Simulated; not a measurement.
# Li/BeS/Li: predicting the current at a higher bias

**Method.** Plane waves with PAW datasets, PBE. The lower electrode is Li (bcc 001), the upper Li (bcc 001) and the barrier 5 atomic planes of BeS (zinc blende 001), 8.4 Å between the electrodes' last planes; the interfaces come from a short slab relaxed first (with D3(BJ) where the barrier is layered). Density and potential are solved under bias with the ions held; a positive bias raises the lower lead's Fermi level. The zero-bias conductance is G₀ = 5.02e13 S/m². The mesh check is the change of the current on every other mesh point.

The runs shown:

```tsv
V (V)	J (ampere/m²)	J / G₀V	mesh check (%)	lead misfit (meV)
−0.80	−3.69e13	0.9176	3	9
+0.80	3.20e13	0.7958	6	16
```

Q: Write J = G₀V (1 + aV + bV²), the first terms of a series in the bias, fix a and b from the two rows, and predict J at +1 V.

**Worked fit.** The odd part gives a = (0.7958 − 0.9176) / (2 × 0.8) = −0.076 V⁻¹, and the even part b = ((0.7958 + 0.9176) / 2 − 1) / 0.8² = −0.224 V⁻². At 1 V the bracket is 1 + (−0.076) + (−0.224) = 0.700, so J = 3.52e13 ampere/m².

**The withheld run.** The run gave 3.57e13 ampere/m² (J / G₀V = 0.711), with a mesh check of 4 %. The prediction is 0.985 times that, a miss under 10 %. A simple tunnel barrier gives b > 0; here it is negative.

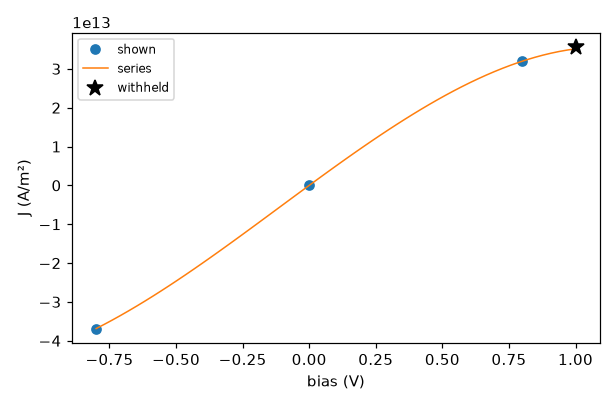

Series and withheld point.

Caveats: The interfaces are ideal, one cell wide, strained to a common net and relaxed from one registry with their symmetry kept. No spin-orbit coupling, phonons, disorder or image charges enter. The rows shown are chosen by tests on error estimates (under 100 to 120 %), lead steps (under 150 meV, though the program warns over 25), intact interfaces and, for fits, a steady trend in the rows shown; the data set holds 87 series of this kind, and not all pass.

Wall times of the underlying runs (PBE, cutoff 420 eV), all on 4 threads of Arm Neoverse V2, shared host:

| run | formula | atoms | k-mesh | wall time |
| --- | --- | --- | --- | --- |
| cell relaxation | Li | 2 | 10×10×9 | 1.2 s |
| relaxation of atoms | Li8Be4S3 | 15 | 8×8×1 | 29 s |
| SCF and current under bias | Li26Be3S2 | 31 | 8×8×1 | 21 min |

[Logs are printed without paths, hosts, clocks, repeated set-up lines and the standing remarks that a program may print on its own settings, such as how far it seeks lower states.]
